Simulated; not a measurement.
Run report: InH₃Cl₂O, molecular dynamics (part 1 of 3)

The run: molecular dynamics of InH₃Cl₂O. Method and program: RKS PBE/def2-SVP.

It belongs to a series of runs on one base structure; here: dynamics from the highest image of the converged band. Figures and captions count atoms from 1; the log counts them from 0 in places.

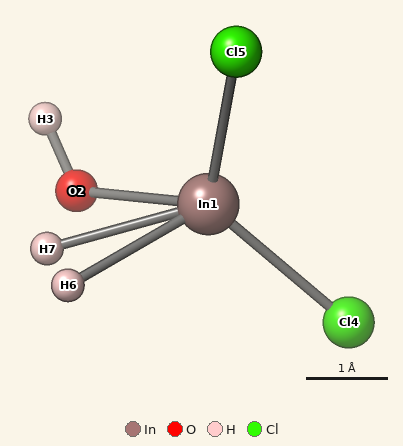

The structure as given in the input (ball-and-stick view, seen at a tilt; atoms are numbered from 1 in the order of the input). Sticks mark near contacts.

Results in brief

| quantity | value |
| --- | --- |
| outcome | finished |
| mean temperature over the second half | 1032 K |
| trajectory | 200 steps, 100 fs |
| ensemble | nve |
| temperature in the input | 300.0 K |
| time step | 0.5 fs |
| potential energy (last step) | −32295.1024 eV |
| mean-field energy (last step) | −32295.1024 eV |
| largest force (length of the vector) (last step) | 3.900 eV/Å |
| hardware | 2 threads of Arm Neoverse V1, 24 GiB of memory available, shared host |
| wall time | 4.9 min (CPU time 9.4 min) |
| peak memory | 0.13 GiB |

So short a trajectory is not equilibrated.

Input file
```yaml
crystal:
  periodic: [false, false, false]
  atoms:
    - { symbol: In, position_ang: [0.080092, 0.224212, -0.066619] }
    - { symbol: O, position_ang: [0.091323, 0.051675, 2.069906] }
    - { symbol: H, position_ang: [-0.733942, -0.264102, 2.49392] }
    - { symbol: Cl, position_ang: [2.055938, -0.391654, -1.175993] }
    - { symbol: Cl, position_ang: [-2.043272, 0.063207, -1.072741] }
    - { symbol: H, position_ang: [0.270988, 2.022214, 0.966077] }
    - { symbol: H, position_ang: [0.145572, 1.378248, 1.669249] }
basis:
  gaussian: { orbitals: def2-SVP }
hamiltonian:
  xc: pbe
md:
  timestep: 0.5
  n_steps: 200
  ensemble: nve
  temperature: 300.0
  initial_velocities: maxwell_boltzmann
  seed: 3216
```

Command:
```bash
dft run input.yaml --threads 2 --pin off --max-ram 3072MiB --backend cpu --events-out ev --progress --plain --runs-dir out
```

The program's output
```
Engine: dft, aarch64-unknown-linux-gnu
Functional definition: PBE
  parameter kappa = 0.804
  parameter beta = 0.06672455060314922
  exchange = pbe_x(kappa = kappa, mu = beta*pi^2/3)
  correlation = pbe_c(beta = beta)
1023 factors; their error is unknown
mean field evaluation 1: about -32287.6239 eV, gradient 5.9e1 eV
mean field evaluation 2: about -32177.2520 eV, gradient 1.8e2 eV
mean field evaluation 4: about -32293.4713 eV, gradient 2.0e1 eV
mean field evaluation 8: about -32294.6615 eV, gradient 2.2e-1 eV
mean field evaluation 16: about -32294.6247 eV, gradient 3.2e-4 eV
mean field -32294.62473657 eV, -1186.8055689862 hartree, gradient 3.8e-5 eV, S^2 0.000000; 0 other end points of the search recorded, 0 dependent functions left out
the calculation of the forces begins
reference -32294.62478550 eV, -1186.8055707840 hartree; 33, 33 occupied and 58, 58 virtual orbitals, 1023 factors
md step     0: t =     0.00 fs  T =   300.0 K  F+E_penalty+E_count = -32294.62473657 eV  E_kin = 0.193890 eV  conserved = -32294.43084658 eV  (28 SCF iters)
these checks for a lower state are left out or cut short: starts, cluster_reference, orbital_swaps, neighbouring_geometries, increment
1023 factors; their error is unknown
mean field -32294.62100877 eV, -1186.8054319921 hartree, gradient 7.6e-6 eV, S^2 0.000000; 0 other end points of the search recorded, 0 dependent functions left out
the calculation of the forces begins
reference -32294.62105763 eV, -1186.8054337874 hartree; 33, 33 occupied and 58, 58 virtual orbitals, 1023 factors
md step     1: t =     0.50 fs  T =   294.4 K  F+E_penalty+E_count = -32294.62100877 eV  E_kin = 0.190244 eV  conserved = -32294.43076479 eV  (29 SCF iters)
[... from here on the SCF iterations and repeated set-up lines of each step are left out, up to the last step ...]
md step     2: t =     1.00 fs  T =   280.0 K  F+E_penalty+E_count = -32294.61140749 eV  E_kin = 0.180941 eV  conserved = -32294.43046606 eV  (30 SCF iters)
md step     3: t =     1.50 fs  T =   263.9 K  F+E_penalty+E_count = -32294.60065063 eV  E_kin = 0.170566 eV  conserved = -32294.43008434 eV  (30 SCF iters)
md step     4: t =     2.00 fs  T =   254.9 K  F+E_penalty+E_count = -32294.59460555 eV  E_kin = 0.164761 eV  conserved = -32294.42984435 eV  (30 SCF iters)
md step     5: t =     2.50 fs  T =   258.4 K  F+E_penalty+E_count = -32294.59691375 eV  E_kin = 0.167015 eV  conserved = -32294.42989899 eV  (30 SCF iters)
md step     6: t =     3.00 fs  T =   273.2 K  F+E_penalty+E_count = -32294.60674150 eV  E_kin = 0.176545 eV  conserved = -32294.43019683 eV  (30 SCF iters)
md step     7: t =     3.50 fs  T =   292.4 K  F+E_penalty+E_count = -32294.61953356 eV  E_kin = 0.189005 eV  conserved = -32294.43052828 eV  (30 SCF iters)
md step     8: t =     4.00 fs  T =   308.6 K  F+E_penalty+E_count = -32294.63011927 eV  E_kin = 0.199422 eV  conserved = -32294.43069703 eV  (31 SCF iters)
md step     9: t =     4.50 fs  T =   317.3 K  F+E_penalty+E_count = -32294.63571456 eV  E_kin = 0.205076 eV  conserved = -32294.43063854 eV  (31 SCF iters)
md step    10: t =     5.00 fs  T =   319.7 K  F+E_penalty+E_count = -32294.63702180 eV  E_kin = 0.206609 eV  conserved = -32294.43041317 eV  (31 SCF iters)
md step    11: t =     5.50 fs  T =   320.7 K  F+E_penalty+E_count = -32294.63742655 eV  E_kin = 0.207295 eV  conserved = -32294.43013159 eV  (31 SCF iters)
md step    12: t =     6.00 fs  T =   327.1 K  F+E_penalty+E_count = -32294.64132522 eV  E_kin = 0.211430 eV  conserved = -32294.42989548 eV  (31 SCF iters)
md step    13: t =     6.50 fs  T =   344.6 K  F+E_penalty+E_count = -32294.65251232 eV  E_kin = 0.222737 eV  conserved = -32294.42977543 eV  (30 SCF iters)
md step    14: t =     7.00 fs  T =   376.3 K  F+E_penalty+E_count = -32294.67303509 eV  E_kin = 0.243223 eV  conserved = -32294.42981228 eV  (30 SCF iters)
md step    15: t =     7.50 fs  T =   421.7 K  F+E_penalty+E_count = -32294.70254820 eV  E_kin = 0.272525 eV  conserved = -32294.43002332 eV  (30 SCF iters)
md step    16: t =     8.00 fs  T =   476.1 K  F+E_penalty+E_count = -32294.73809695 eV  E_kin = 0.307694 eV  conserved = -32294.43040345 eV  (30 SCF iters)
md step    17: t =     8.50 fs  T =   531.4 K  F+E_penalty+E_count = -32294.77432667 eV  E_kin = 0.343412 eV  conserved = -32294.43091471 eV  (30 SCF iters)
md step    18: t =     9.00 fs  T =   576.8 K  F+E_penalty+E_count = -32294.80425581 eV  E_kin = 0.372787 eV  conserved = -32294.43146858 eV  (28 SCF iters)
md step    19: t =     9.50 fs  T =   601.8 K  F+E_penalty+E_count = -32294.82084631 eV  E_kin = 0.388942 eV  conserved = -32294.43190452 eV  (30 SCF iters)
md step    20: t =    10.00 fs  T =   599.7 K  F+E_penalty+E_count = -32294.81957151 eV  E_kin = 0.387578 eV  conserved = -32294.43199394 eV  (30 SCF iters)
md step    21: t =    10.50 fs  T =   572.9 K  F+E_penalty+E_count = -32294.80176372 eV  E_kin = 0.370247 eV  conserved = -32294.43151623 eV  (29 SCF iters)
md step    22: t =    11.00 fs  T =   536.8 K  F+E_penalty+E_count = -32294.77742213 eV  E_kin = 0.346956 eV  conserved = -32294.43046643 eV  (29 SCF iters)
md step    23: t =    11.50 fs  T =   518.5 K  F+E_penalty+E_count = -32294.76440604 eV  E_kin = 0.335083 eV  conserved = -32294.42932313 eV  (28 SCF iters)
md step    24: t =    12.00 fs  T =   544.2 K  F+E_penalty+E_count = -32294.78065041 eV  E_kin = 0.351691 eV  conserved = -32294.42895969 eV  (29 SCF iters)
md step    25: t =    12.50 fs  T =   621.3 K  F+E_penalty+E_count = -32294.83146627 eV  E_kin = 0.401577 eV  conserved = -32294.42988918 eV  (30 SCF iters)
md step    26: t =    13.00 fs  T =   728.8 K  F+E_penalty+E_count = -32294.90263559 eV  E_kin = 0.471041 eV  conserved = -32294.43159471 eV  (29 SCF iters)
md step    27: t =    13.50 fs  T =   827.9 K  F+E_penalty+E_count = -32294.96806044 eV  E_kin = 0.535078 eV  conserved = -32294.43298217 eV  (28 SCF iters)
md step    28: t =    14.00 fs  T =   885.5 K  F+E_penalty+E_count = -32295.00569807 eV  E_kin = 0.572315 eV  conserved = -32294.43338325 eV  (27 SCF iters)
md step    29: t =    14.50 fs  T =   889.8 K  F+E_penalty+E_count = -32295.00792571 eV  E_kin = 0.575053 eV  conserved = -32294.43287270 eV  (27 SCF iters)
md step    30: t =    15.00 fs  T =   849.9 K  F+E_penalty+E_count = -32294.98120008 eV  E_kin = 0.549302 eV  conserved = -32294.43189787 eV  (27 SCF iters)
md step    31: t =    15.50 fs  T =   787.3 K  F+E_penalty+E_count = -32294.93972426 eV  E_kin = 0.508842 eV  conserved = -32294.43088203 eV  (27 SCF iters)
md step    32: t =    16.00 fs  T =   725.5 K  F+E_penalty+E_count = -32294.89894321 eV  E_kin = 0.468862 eV  conserved = -32294.43008082 eV  (28 SCF iters)
md step    33: t =    16.50 fs  T =   683.4 K  F+E_penalty+E_count = -32294.87131947 eV  E_kin = 0.441712 eV  conserved = -32294.42960779 eV  (27 SCF iters)
md step    34: t =    17.00 fs  T =   672.8 K  F+E_penalty+E_count = -32294.86430338 eV  E_kin = 0.434810 eV  conserved = -32294.42949352 eV  (28 SCF iters)
md step    35: t =    17.50 fs  T =   696.2 K  F+E_penalty+E_count = -32294.87970821 eV  E_kin = 0.449982 eV  conserved = -32294.42972611 eV  (28 SCF iters)
md step    36: t =    18.00 fs  T =   748.3 K  F+E_penalty+E_count = -32294.91389137 eV  E_kin = 0.483627 eV  conserved = -32294.43026389 eV  (27 SCF iters)
md step    37: t =    18.50 fs  T =   816.2 K  F+E_penalty+E_count = -32294.95851241 eV  E_kin = 0.527478 eV  conserved = -32294.43103467 eV  (27 SCF iters)
md step    38: t =    19.00 fs  T =   881.9 K  F+E_penalty+E_count = -32295.00186915 eV  E_kin = 0.569948 eV  conserved = -32294.43192161 eV  (27 SCF iters)
md step    39: t =    19.50 fs  T =   925.7 K  F+E_penalty+E_count = -32295.03100710 eV  E_kin = 0.598285 eV  conserved = -32294.43272236 eV  (27 SCF iters)
md step    40: t =    20.00 fs  T =   931.6 K  F+E_penalty+E_count = -32295.03518360 eV  E_kin = 0.602108 eV  conserved = -32294.43307555 eV  (27 SCF iters)
md step    41: t =    20.50 fs  T =   895.9 K  F+E_penalty+E_count = -32295.01153076 eV  E_kin = 0.579037 eV  conserved = -32294.43249390 eV  (27 SCF iters)
md step    42: t =    21.00 fs  T =   836.9 K  F+E_penalty+E_count = -32294.97173609 eV  E_kin = 0.540888 eV  conserved = -32294.43084773 eV  (27 SCF iters)
md step    43: t =    21.50 fs  T =   794.1 K  F+E_penalty+E_count = -32294.94234705 eV  E_kin = 0.513227 eV  conserved = -32294.42912012 eV  (27 SCF iters)
md step    44: t =    22.00 fs  T =   804.9 K  F+E_penalty+E_count = -32294.94922930 eV  E_kin = 0.520238 eV  conserved = -32294.42899163 eV  (27 SCF iters)
md step    45: t =    22.50 fs  T =   871.1 K  F+E_penalty+E_count = -32294.99383452 eV  E_kin = 0.563007 eV  conserved = -32294.43082761 eV  (27 SCF iters)
md step    46: t =    23.00 fs  T =   952.3 K  F+E_penalty+E_count = -32295.04850169 eV  E_kin = 0.615479 eV  conserved = -32294.43302293 eV  (27 SCF iters)
md step    47: t =    23.50 fs  T =   998.1 K  F+E_penalty+E_count = -32295.07906029 eV  E_kin = 0.645102 eV  conserved = -32294.43395822 eV  (28 SCF iters)
md step    48: t =    24.00 fs  T =   983.1 K  F+E_penalty+E_count = -32295.06879389 eV  E_kin = 0.635358 eV  conserved = -32294.43343590 eV  (27 SCF iters)
md step    49: t =    24.50 fs  T =   914.2 K  F+E_penalty+E_count = -32295.02299490 eV  E_kin = 0.590825 eV  conserved = -32294.43217039 eV  (28 SCF iters)
md step    50: t =    25.00 fs  T =   817.7 K  F+E_penalty+E_count = -32294.95938068 eV  E_kin = 0.528504 eV  conserved = -32294.43087682 eV  (28 SCF iters)
md step    51: t =    25.50 fs  T =   723.1 K  F+E_penalty+E_count = -32294.89728470 eV  E_kin = 0.467357 eV  conserved = -32294.42992735 eV  (28 SCF iters)
md step    52: t =    26.00 fs  T =   653.0 K  F+E_penalty+E_count = -32294.85143164 eV  E_kin = 0.422011 eV  conserved = -32294.42942107 eV  (28 SCF iters)
md step    53: t =    26.50 fs  T =   619.8 K  F+E_penalty+E_count = -32294.82989690 eV  E_kin = 0.400568 eV  conserved = -32294.42932847 eV  (29 SCF iters)
md step    54: t =    27.00 fs  T =   626.1 K  F+E_penalty+E_count = -32294.83426198 eV  E_kin = 0.404673 eV  conserved = -32294.42958853 eV  (29 SCF iters)
md step    55: t =    27.50 fs  T =   665.8 K  F+E_penalty+E_count = -32294.86046759 eV  E_kin = 0.430311 eV  conserved = -32294.43015688 eV  (28 SCF iters)
md step    56: t =    28.00 fs  T =   725.0 K  F+E_penalty+E_count = -32294.89959976 eV  E_kin = 0.468586 eV  conserved = -32294.43101372 eV  (27 SCF iters)
md step    57: t =    28.50 fs  T =   783.6 K  F+E_penalty+E_count = -32294.93851389 eV  E_kin = 0.506411 eV  conserved = -32294.43210297 eV  (27 SCF iters)
md step    58: t =    29.00 fs  T =   817.1 K  F+E_penalty+E_count = -32294.96126194 eV  E_kin = 0.528101 eV  conserved = -32294.43316142 eV  (27 SCF iters)
md step    59: t =    29.50 fs  T =   805.0 K  F+E_penalty+E_count = -32294.95379981 eV  E_kin = 0.520280 eV  conserved = -32294.43351968 eV  (27 SCF iters)
md step    60: t =    30.00 fs  T =   745.6 K  F+E_penalty+E_count = -32294.91423530 eV  E_kin = 0.481900 eV  conserved = -32294.43233546 eV  (27 SCF iters)
md step    61: t =    30.50 fs  T =   671.8 K  F+E_penalty+E_count = -32294.86394428 eV  E_kin = 0.434192 eV  conserved = -32294.42975260 eV  (27 SCF iters)
md step    62: t =    31.00 fs  T =   642.3 K  F+E_penalty+E_count = -32294.84295033 eV  E_kin = 0.415107 eV  conserved = -32294.42784319 eV  (27 SCF iters)
md step    63: t =    31.50 fs  T =   697.0 K  F+E_penalty+E_count = -32294.87922190 eV  E_kin = 0.450481 eV  conserved = -32294.42874070 eV  (27 SCF iters)
md step    64: t =    32.00 fs  T =   816.4 K  F+E_penalty+E_count = -32294.95931442 eV  E_kin = 0.527652 eV  conserved = -32294.43166264 eV  (27 SCF iters)
md step    65: t =    32.50 fs  T =   936.5 K  F+E_penalty+E_count = -32295.03922269 eV  E_kin = 0.605263 eV  conserved = -32294.43395962 eV  (26 SCF iters)
md step    66: t =    33.00 fs  T =  1002.0 K  F+E_penalty+E_count = -32295.08188692 eV  E_kin = 0.647574 eV  conserved = -32294.43431303 eV  (27 SCF iters)
md step    67: t =    33.50 fs  T =   997.9 K  F+E_penalty+E_count = -32295.07821894 eV  E_kin = 0.644973 eV  conserved = -32294.43324571 eV  (27 SCF iters)
md step    68: t =    34.00 fs  T =   943.6 K  F+E_penalty+E_count = -32295.04161337 eV  E_kin = 0.609847 eV  conserved = -32294.43176671 eV  (28 SCF iters)
md step    69: t =    34.50 fs  T =   871.0 K  F+E_penalty+E_count = -32294.99346346 eV  E_kin = 0.562945 eV  conserved = -32294.43051854 eV  (26 SCF iters)
md step    70: t =    35.00 fs  T =   809.4 K  F+E_penalty+E_count = -32294.95284217 eV  E_kin = 0.523114 eV  conserved = -32294.42972802 eV  (27 SCF iters)
md step    71: t =    35.50 fs  T =   778.1 K  F+E_penalty+E_count = -32294.93226322 eV  E_kin = 0.502859 eV  conserved = -32294.42940393 eV  (27 SCF iters)
md step    72: t =    36.00 fs  T =   785.3 K  F+E_penalty+E_count = -32294.93702024 eV  E_kin = 0.507526 eV  conserved = -32294.42949421 eV  (27 SCF iters)
md step    73: t =    36.50 fs  T =   829.0 K  F+E_penalty+E_count = -32294.96575863 eV  E_kin = 0.535799 eV  conserved = -32294.42995997 eV  (27 SCF iters)
md step    74: t =    37.00 fs  T =   897.9 K  F+E_penalty+E_count = -32295.01109910 eV  E_kin = 0.580312 eV  conserved = -32294.43078668 eV  (27 SCF iters)
md step    75: t =    37.50 fs  T =   972.0 K  F+E_penalty+E_count = -32295.06014370 eV  E_kin = 0.628216 eV  conserved = -32294.43192735 eV  (27 SCF iters)
md step    76: t =    38.00 fs  T =  1025.2 K  F+E_penalty+E_count = -32295.09574956 eV  E_kin = 0.662593 eV  conserved = -32294.43315683 eV  (27 SCF iters)
md step    77: t =    38.50 fs  T =  1031.8 K  F+E_penalty+E_count = -32295.10072146 eV  E_kin = 0.666842 eV  conserved = -32294.43387914 eV  (27 SCF iters)
md step    78: t =    39.00 fs  T =   981.2 K  F+E_penalty+E_count = -32295.06734392 eV  E_kin = 0.634156 eV  conserved = -32294.43318762 eV  (27 SCF iters)
md step    79: t =    39.50 fs  T =   896.5 K  F+E_penalty+E_count = -32295.01015624 eV  E_kin = 0.579415 eV  conserved = -32294.43074159 eV  (26 SCF iters)
md step    80: t =    40.00 fs  T =   836.2 K  F+E_penalty+E_count = -32294.96853292 eV  E_kin = 0.540465 eV  conserved = -32294.42806775 eV  (27 SCF iters)
md step    81: t =    40.50 fs  T =   858.5 K  F+E_penalty+E_count = -32294.98262281 eV  E_kin = 0.554818 eV  conserved = -32294.42780482 eV  (28 SCF iters)
md step    82: t =    41.00 fs  T =   968.1 K  F+E_penalty+E_count = -32295.05610054 eV  E_kin = 0.625697 eV  conserved = -32294.43040354 eV  (27 SCF iters)
md step    83: t =    41.50 fs  T =  1109.0 K  F+E_penalty+E_count = -32295.15012164 eV  E_kin = 0.716726 eV  conserved = -32294.43339555 eV  (27 SCF iters)
md step    84: t =    42.00 fs  T =  1211.8 K  F+E_penalty+E_count = -32295.21780323 eV  E_kin = 0.783186 eV  conserved = -32294.43461734 eV  (27 SCF iters)
md step    85: t =    42.50 fs  T =  1242.0 K  F+E_penalty+E_count = -32295.23671362 eV  E_kin = 0.802711 eV  conserved = -32294.43400248 eV  (26 SCF iters)
md step    86: t =    43.00 fs  T =  1206.7 K  F+E_penalty+E_count = -32295.21247361 eV  E_kin = 0.779922 eV  conserved = -32294.43255118 eV  (26 SCF iters)
md step    87: t =    43.50 fs  T =  1135.8 K  F+E_penalty+E_count = -32295.16518383 eV  E_kin = 0.734073 eV  conserved = -32294.43111060 eV  (26 SCF iters)
```
